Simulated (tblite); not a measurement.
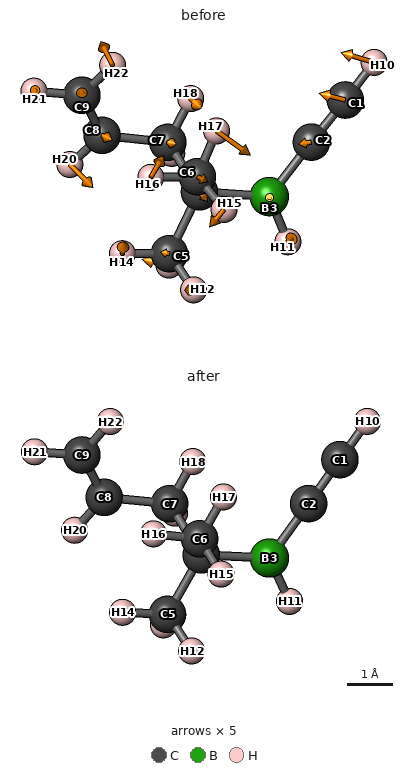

The structure of C8H13B before (top) and after (bottom) a relaxation, at one scale. The orange arrows give the displacements, 5 times their true length.

Style: ball-and-stick. Shown face on.

Theory: GFN2-xTB geometry optimisation, gas phase (tblite). 

### Summarise the run.

The energy falls by 14.0 kJ/mol in 65 geometry steps. The atom that moves furthest after the best rigid fit is an H atom (0.19 Å). Largest moves by element: H 0.19 Å, C 0.13 Å, B 0.04 Å. Among the contacts that change: B–C 1.534 → 1.500 Å, C–H 1.119 → 1.088 Å, B–C 1.623 → 1.597 Å, C–H 1.092 → 1.077 Å. Bond angles that change, for instance: B–C–C 108.4° → 112.6°, C–C–H 118.7° → 116.0°, C–C–C 111.1° → 108.7°. Cost: 0.86 s on 1 thread of Arm Neoverse N1 (shared host).
